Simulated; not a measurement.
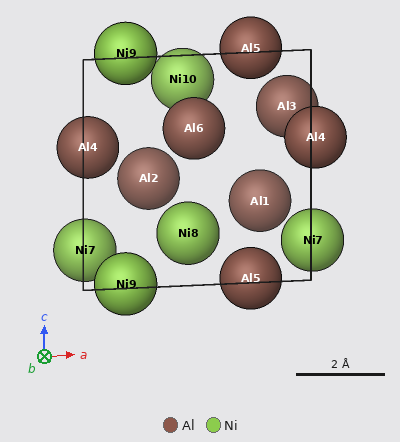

*The input geometry (spheres-only view of the cell of the calculation, along the b axis; atoms are numbered from 1 in the order of the input). An atom can appear more than once, as a periodic image.*

Geometry relaxation of Al3Ni2 (part 1 of 3)

The run: geometry relaxation of Al3Ni2 (disordered cell, 10 atoms in the cell). Method and program: DFT PBE, scalar-relativistic, plane waves, PAW, spin-polarised.

It belongs to a series of runs on one base structure; here: atoms packed at random at 1.08 times the crystal's volume. Figures and captions count atoms from 1; the log counts them from 0 in places.

Input file
```yaml
crystal:
  lattice:
    - [5.25438, -0.500686, 0.138492]
    - [-0.500686, 5.48801, -0.154427]
    - [0.138492, -0.154427, 5.253743]
  atoms:
    - { symbol: Al, position: [0.7758182128, 0.9291883802, 0.3550366611] }
    - { symbol: Al, position: [0.285984495, 0.8620439506, 0.4728076216] }
    - { symbol: Al, position: [0.895281025, 0.7980255359, 0.7592097016] }
    - { symbol: Al, position: [0.0196718167, 0.3027820743, 0.6193224635] }
    - { symbol: Al, position: [0.7351527777, 0.2093185268, 0.0199150489] }
    - { symbol: Al, position: [0.4856409693, 0.4087851047, 0.6813137273] }
    - { symbol: Ni, position: [0.0063926715, 0.5941356932, 0.1738151628], spin: 2.0 }
    - { symbol: Ni, position: [0.4596317619, 0.5137229644, 0.2277315994], spin: 2.0 }
    - { symbol: Ni, position: [0.1853375929, 0.1446692949, 0.0198618657], spin: 2.0 }
    - { symbol: Ni, position: [0.4355257661, 0.8102239945, 0.8957095008], spin: 2.0 }
  symmetry: { detect: false }
basis:
  ecutwfc: 420
kpoints:
  mp_grid: { grid: [3, 3, 3], shift: [0.0, 0.0, 0.0] }
hamiltonian:
  xc: pbe
scf:
  occupations: { method: gaussian, width: 0.1 }
  lower_state_search: "off"
output:
  forces: true
  stress: true
  eigenvalues: true
  populations: true
magnetization:
  spin_polarized: true
relax:
  adjacent_minimum: "off"
  f_tol: 0.04
  max_steps: 70
  cell: { stress_tol: 0.3 }
```

Run on 2 threads of Intel Xeon @ 2.50GHz (Skylake/Cascade Lake), 189 GiB of memory available, shared host.

Command:
```bash
dft run input.yaml --threads 2 --pin off --max-ram 5120MiB --backend cpu --events-out ev --progress --plain --runs-dir out
```

Log
```
Engine: dft, x86_64-unknown-linux-gnu
Pseudopotentials: kind: paw
Pseudopotential: Al, paw, valence charge 3, recommended cutoff 420 eV (normal), Al.paw
Pseudopotential: Ni, paw, valence charge 18, recommended cutoff 420 eV (normal), Ni.paw
Functional definition: PBE
  parameter kappa = 0.804
  parameter beta = 0.06672455060314922
  exchange = pbe_x(kappa = kappa, mu = beta*pi^2/3)
  correlation = pbe_c(beta = beta)
Crystal: 10 atoms, lattice volume = 149.971 Å³
Basis set: ecut = 420 eV, 2935 PW (Γ), exchange–correlation on 72×80×72 points (8 copies of the dense FFT grid, shifted against one another)
Bands: 59, of which v1, the nominal top of the filled ones, is band 45 counted from 1 (44 counted from 0)
Symmetry: 1 space group operations
k-points: 14 of 27 (time reversal used)
Non-local potential: Al, projectors of the file, l = 0: 2, l = 1: 2, l = 2: 1
Non-local potential: Ni, projectors of the file, l = 0: 3, l = 1: 2, l = 2: 3, l = 3: 1
PAW form: soft (Blöchl's): semilocal exchange-correlation on the pseudo side does not see the compensation charge
PAW one-centre angular grid: Al, 110 points (default); XC on 64 Gauss nodes
PAW one-centre angular grid: Ni, 590 points (default); XC on 64 Gauss nodes
Initial density: superposition of atomic densities (chi_scale 0.1, normalization cell)
Starting moments: Σ|m| = 8 μB on 4 of 10 sites
Initial wavefunctions: pseudopotential atomic-orbital guess
Functional: x = pbe(κ = 0.804, μ = 0.2195149727645171), c = pbe(β = 0.06672455060314922)
SCF iter   1: F=—  HF=-26585.099777 eV  |F-HF|=—  |Δ(HF+E_count)|=         —  Δρ=1.92e-1 (↑5.68e-2 ↓1.92e-1)  dr2=3.23e1  dr2_m=2.06e1  M=0.964 μB ∫|m|=1.818 μB  β_m=0.30  ethr=3.10e-3  ⟨swp⟩=8.1  Hψ=7125  notcnv=0  defer=5
preconditioner: auto → Kerker (q_TF=auto, 2.506 Å⁻¹)  [metal: Δε(μ)=0.032 eV  Ē_g=6.962 eV  σ=0.100 eV  W_gap=0.18  n_scr=36 (ndim 8)  ℏωp=23.1 eV  f_vac=0.000  D(μ)=4.37/eV (n_scr^D=26)]
spin=Collinear: Kerker preconditioning applied to the charge; magnetization (m = ρ↑ − ρ↓) channel mixes plain (no charge-response kernel on spin).
SCF iter   2: F=—  HF=-26583.248622 eV  |F-HF|=—  |Δ(HF+E_count)|=    1.85e0  Δρ=1.24e-1 (↑1.24e-1 ↓4.78e-2)  dr2=6.92e0  dr2_m=9.40e0  M=2.754 μB ∫|m|=3.970 μB  β_m=0.30  ethr=3.10e-3  ⟨swp⟩=3.0  Hψ=3472  notcnv=0  defer=175
Mixer restart at iter 2: flushing history
spin-set hold released at iteration 2 (the charge has settled, or the pull on large starting moments outlasts its swing): the magnetisation degrees of freedom join the quasi-Newton model from the next iteration; the mixer history was flushed
SCF iter   3: F=—  HF=-26583.608428 eV  |F-HF|=—  |Δ(HF+E_count)|=   3.60e-1  Δρ=1.34e-1 (↑5.56e-2 ↓1.34e-1)  dr2=1.22e1  dr2_m=1.21e1  M=1.092 μB ∫|m|=2.184 μB  β_m=0.48  ethr=3.10e-3  ⟨swp⟩=2.1  Hψ=3281  notcnv=0  defer=169
SCF iter   4: F=—  HF=-26585.217920 eV  |F-HF|=—  |Δ(HF+E_count)|=    1.61e0  Δρ=1.02e-1 (↑1.02e-1 ↓6.46e-2)  dr2=2.54e1  dr2_m=1.77e0  M=2.099 μB ∫|m|=3.063 μB  β_m=0.19  ethr=3.10e-3  ⟨swp⟩=3.1  Hψ=3500  notcnv=0  defer=165
SCF iter   5: F=—  HF=-26584.292495 eV  |F-HF|=—  |Δ(HF+E_count)|=   9.25e-1  Δρ=5.93e-2 (↑5.53e-2 ↓5.93e-2)  dr2=1.14e1  dr2_m=1.29e0  M=0.853 μB ∫|m|=1.625 μB  β_m=0.27  ethr=3.10e-3  ⟨swp⟩=2.1  Hψ=3398  notcnv=0  defer=162
SCF iter   6: F=—  HF=-26583.700613 eV  |F-HF|=—  |Δ(HF+E_count)|=   5.92e-1  Δρ=1.78e-2 (↑1.29e-2 ↓1.78e-2)  dr2=1.16e0  dr2_m=3.13e-2  M=-0.031 μB ∫|m|=0.419 μB  β_m=0.35  ethr=3.10e-3  ⟨swp⟩=2.2  Hψ=2297  notcnv=0  defer=162
SCF iter   7: F=—  HF=-26583.674926 eV  |F-HF|=—  |Δ(HF+E_count)|=   2.57e-2  Δρ=1.14e-2 (↑8.45e-3 ↓1.14e-2)  dr2=4.66e-1  dr2_m=2.28e-2  M=-0.002 μB ∫|m|=0.382 μB  β_m=0.50  ethr=1.29e-3  ⟨swp⟩=2.1  Hψ=2129  notcnv=0  defer=160
SCF iter   8: F=—  HF=-26583.681695 eV  |F-HF|=—  |Δ(HF+E_count)|=   6.77e-3  Δρ=5.59e-3 (↑4.85e-3 ↓5.59e-3)  dr2=9.92e-2  dr2_m=8.87e-3  M=0.021 μB ∫|m|=0.253 μB  β_m=0.65  ethr=5.18e-4  ⟨swp⟩=2.0  Hψ=1649  notcnv=0  defer=160
SCF iter   9: F=—  HF=-26583.707477 eV  |F-HF|=—  |Δ(HF+E_count)|=   2.58e-2  Δρ=9.12e-3 (↑8.80e-3 ↓9.12e-3)  dr2=3.91e-1  dr2_m=1.56e-3  M=0.004 μB ∫|m|=0.086 μB  β_m=0.46  ethr=1.10e-4  ⟨swp⟩=2.0  Hψ=2323  notcnv=0  defer=160  recentre
SCF iter  10: F=—  HF=-26583.686465 eV  |F-HF|=—  |Δ(HF+E_count)|=   2.10e-2  Δρ=2.90e-3 (↑2.90e-3 ↓2.00e-3)  dr2=2.62e-2  dr2_m=1.69e-3  M=0.003 μB ∫|m|=0.077 μB  β_m=0.56  ethr=1.10e-4  ⟨swp⟩=2.0  Hψ=2248  notcnv=0  defer=160
SCF iter  11: F=—  HF=-26583.686241 eV  |F-HF|=—  |Δ(HF+E_count)|=   2.24e-4  Δρ=1.09e-3 (↑6.66e-4 ↓1.09e-3)  dr2=2.41e-3  dr2_m=5.72e-4  M=0.030 μB ∫|m|=0.065 μB  β_m=0.59  ethr=2.91e-5  ⟨swp⟩=1.1  Hψ=1633  notcnv=0  defer=160
SCF iter  12: F=—  HF=-26583.687166 eV  |F-HF|=—  |Δ(HF+E_count)|=   9.26e-4  Δρ=2.04e-3 (↑1.72e-3 ↓2.04e-3)  dr2=1.55e-2  dr2_m=4.09e-4  M=0.025 μB ∫|m|=0.054 μB  β_m=0.59  ethr=2.68e-6  ⟨swp⟩=2.0  Hψ=2200  notcnv=0  defer=160
SCF iter  13: F=—  HF=-26583.686356 eV  |F-HF|=—  |Δ(HF+E_count)|=   8.11e-4  Δρ=5.74e-4 (↑2.35e-4 ↓5.74e-4)  dr2=4.23e-4  dr2_m=1.41e-4  M=0.014 μB ∫|m|=0.026 μB  β_m=0.70  ethr=2.68e-6  ⟨swp⟩=2.0  Hψ=2293  notcnv=0  defer=160
SCF iter  14: F=—  HF=-26583.686404 eV  |F-HF|=—  |Δ(HF+E_count)|=   4.77e-5  Δρ=3.77e-4 (↑2.86e-4 ↓3.77e-4)  dr2=5.32e-4  dr2_m=1.79e-5  M=0.004 μB ∫|m|=0.009 μB  β_m=0.82  ethr=4.70e-7  ⟨swp⟩=2.1  Hψ=2232  notcnv=0  defer=160
SCF iter  15: F=—  HF=-26583.686431 eV  |F-HF|=—  |Δ(HF+E_count)|=   2.76e-5  Δρ=4.47e-4 (↑3.84e-4 ↓4.47e-4)  dr2=8.51e-4  dr2_m=2.69e-6  M=0.001 μB ∫|m|=0.004 μB  β_m=0.58  ethr=4.70e-7  ⟨swp⟩=1.7  Hψ=1667  notcnv=0  defer=160
SCF iter  16: F=—  HF=-26583.686428 eV  |F-HF|=—  |Δ(HF+E_count)|=   2.94e-6  Δρ=3.67e-4 (↑3.56e-4 ↓3.67e-4)  dr2=6.31e-4  dr2_m=3.02e-6  M=0.001 μB ∫|m|=0.005 μB  β_m=0.39  ethr=4.70e-7  ⟨swp⟩=2.0  Hψ=1998  notcnv=0  defer=160
SCF iter  17: F=—  HF=-26583.686395 eV  |F-HF|=—  |Δ(HF+E_count)|=   3.29e-5  Δρ=1.21e-4 (↑1.21e-4 ↓1.13e-4)  dr2=6.63e-5  dr2_m=5.33e-7  M=0.000 μB ∫|m|=0.002 μB  β_m=0.42  ethr=4.70e-7  ⟨swp⟩=1.0  Hψ=1508  notcnv=0  defer=160
SCF iter  18: F=—  HF=-26583.686378 eV  |F-HF|=—  |Δ(HF+E_count)|=   1.68e-5  Δρ=4.45e-5 (↑4.45e-5 ↓3.51e-5)  dr2=7.66e-6  dr2_m=1.32e-7  M=-0.000 μB ∫|m|=0.001 μB  β_m=0.32  ethr=7.37e-8  ⟨swp⟩=1.0  Hψ=1505  notcnv=0  defer=160
SCF iter  19: F=—  HF=-26583.686378 eV  |F-HF|=—  |Δ(HF+E_count)|=   1.67e-7  Δρ=8.00e-6 (↑8.00e-6 ↓7.96e-6)  dr2=2.51e-7  dr2_m=4.71e-8  M=-0.000 μB ∫|m|=0.000 μB  β_m=0.51  ethr=8.51e-9  ⟨swp⟩=1.2  Hψ=1572  notcnv=0  defer=160
SCF iter  20: F=—  HF=-26583.686378 eV  |F-HF|=—  |Δ(HF+E_count)|=   5.36e-8  Δρ=1.23e-5 (↑9.83e-6 ↓1.23e-5)  dr2=6.55e-7  dr2_m=1.66e-8  M=-0.000 μB ∫|m|=0.000 μB  β_m=0.51  ethr=1.11e-10  ⟨swp⟩=10.6  Hψ=6744  notcnv=0
SCF iter  21: F=—  HF=-26583.686378 eV  |F-HF|=—  |Δ(HF+E_count)|=   1.48e-8  Δρ=5.74e-6 (↑4.41e-6 ↓5.74e-6)  dr2=1.24e-7  dr2_m=1.88e-9  M=-0.000 μB ∫|m|=0.000 μB  β_m=0.52  ethr=2.78e-10  ⟨swp⟩=2.5  Hψ=2249  notcnv=0
iter 22 did not close the SCF: its close was put off for a magnetic moment that had not settled (scf_convergence_deferred on its scf_iter line)
SCF iter  22: F=-26583.686378 eV  HF=-26583.686378 eV  |F-HF|=8.80e-8  |Δ(HF+E_count)|=  1.82e-11  Δρ=4.45e-6 (↑4.45e-6 ↓4.17e-6)  dr2=8.91e-8  dr2_m=1.13e-9  M=-0.000 μB ∫|m|=0.000 μB  β_m=0.38  ethr=1.11e-10  ⟨swp⟩=3.0  Hψ=4299  notcnv=0
iter 23 did not close the SCF: its close was put off for a magnetic moment that had not settled (scf_convergence_deferred on its scf_iter line)
SCF iter  23: F=-26583.686378 eV  HF=-26583.686378 eV  |F-HF|=3.40e-8  |Δ(HF+E_count)|=   4.00e-9  Δρ=2.83e-6 (↑2.66e-6 ↓2.83e-6)  dr2=3.56e-8  dr2_m=5.58e-10  M=-0.000 μB ∫|m|=0.000 μB  β_m=0.42  ethr=9.90e-11  ⟨swp⟩=2.0  Hψ=3735  notcnv=0
iter 24 did not close the SCF: its close was put off for a magnetic moment that had not settled (scf_convergence_deferred on its scf_iter line)
SCF iter  24: F=-26583.686378 eV  HF=-26583.686378 eV  |F-HF|=2.12e-9  |Δ(HF+E_count)|=   1.83e-9  Δρ=8.87e-7 (↑8.87e-7 ↓6.09e-7)  dr2=2.36e-9  dr2_m=1.45e-10  M=-0.000 μB ∫|m|=0.000 μB  β_m=0.43  ethr=3.96e-11  ⟨swp⟩=2.0  Hψ=3673  notcnv=0
SCF iter  25: F=-26583.686378 eV  HF=-26583.686378 eV  |F-HF|=7.31e-10  |Δ(HF+E_count)|=    0.00e0  Δρ=5.27e-7 (↑5.27e-7 ↓3.75e-7)  dr2=8.40e-10  dr2_m=3.79e-11  M=-0.000 μB ∫|m|=0.000 μB  ethr=2.62e-12  ⟨swp⟩=1.0  Hψ=3256  notcnv=0
WARN: the starting moments were not kept: the SCF closed with an absolute magnetisation of 1.5e-5 μB, where they sum to 8 μB in size (4 sites). That is at most 0.1 of that sum. Measured as dr2_m measures the in/out step, that magnetisation stands 7.5e-11 eV from none, at or under the dr2_threshold of 1.0e-7 eV: it is no larger than a step whose dr2_m would equal this threshold. The system may hold no moment; this SCF shows only that its start led to no more than that. To try another start: raise the starting moments (crystal.atoms[].spin, magnetization.per_species, magnetization.initial_magnetization, or on a non-collinear deck that types none of these the spinor_matrix: blocks that start its atoms; where the total moment is fixed, keep their sum and leave initial_magnetization as it is; typed ones take the place of any that the run laid by itself, positive ones on a crystal's lanthanoids without a Hubbard term where scf.initial_density.shell_occupations: [] is typed) or, if the notice of its spin-set hold's release reads "site moments contracting" or "site moments show no strong build", lengthen the hold (scf.mixing.spin_hold: { on: { confirm: 4 } }). Each may lead to a state that holds a moment. A second SCF, from the converged charge density, with the starting moments and any scf.initial_density.shell_occupations laid on it anew, would have followed, and was not run: the deck does not ask for one (magnetization.retry_lost_moments is false, the default). To let it run, set magnetization.retry_lost_moments: true and run the deck again, where that key's refused combinations let it; where memory then withholds it, that run's warning says so.
SCF 1 converged in 25 iterations: F = -26583.686378 eV  dr2 = 8.40e-10
  greatest PAW one-centre occupation: 1.001 electrons in one spin orbital (limit 2), on the Ni atom at site 6 (counted from 0), in its partial waves of l = 1
relax step   1: F+E_penalty+E_count = -26583.68637830 eV  Δ(F+E_penalty+E_count) = +0.000e0 eV  max|allowed force component| = 2.830e0 eV/Å  Δτ_max = 0.0000 Å  P = -3.003 GPa  Ω = 149.971 Å³  (25 SCF iters, dr2 threshold 1.00e-7 eV, accepted)
Crystal: 10 atoms, lattice volume = 144.234 Å³
Basis set: ecut = 420 eV, 2829 PW (Γ), exchange–correlation on 72×80×72 points (8 copies of the dense FFT grid, shifted against one another)
Initial density: handed on by an earlier stage of this run
Starting moments: Σ|m| = 8 μB on 4 of 10 sites; this step starts from the density that it was given
Initial wavefunctions: those handed on with the density
iter 1 solved again at ethr=4.95e-4 eV; its pass at ethr=3.10e-3 eV (dr2=4.46e-1 eV) is discarded
```

Cost: the PBE cell relaxation behind this (10 atoms in its input) took 8.9 min of wall time on 2 threads of Intel Xeon at 2.5 GHz (Skylake/Cascade Lake). The machine was shared with other jobs. The program was a development build.
